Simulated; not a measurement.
# Layer-resolved density of states of 1 layers of Bi on Ag(111)

The density of states of 1 layers of Bi on Ag(111), projected onto the atoms of each layer (PBE, 18 × 18 k-points in the plane). Symbols along the top name the layers, the dashed line is the Fermi level. The brightest or darkest 1 % of values share one colour.

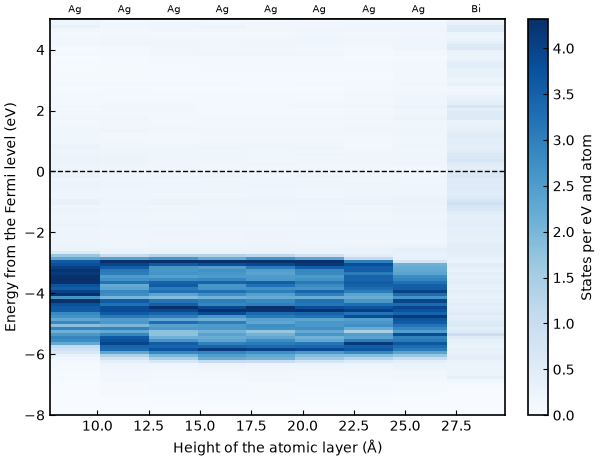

Within 1 eV of the Fermi level the Bi layer at 28.5 Å has the most states, 0.55 per eV and atom, and six of the Ag layers the fewest, 0.19. Spin–orbit coupling is left out.

Unless a measurement is named, the values are calculated.

Measured cost: 2 min on 4 threads of Arm Neoverse V1, shared host (SCF, bands and DOS, PBE, Ag8Bi, 9 atoms, k-mesh 18×18×1, cutoff 420 eV).
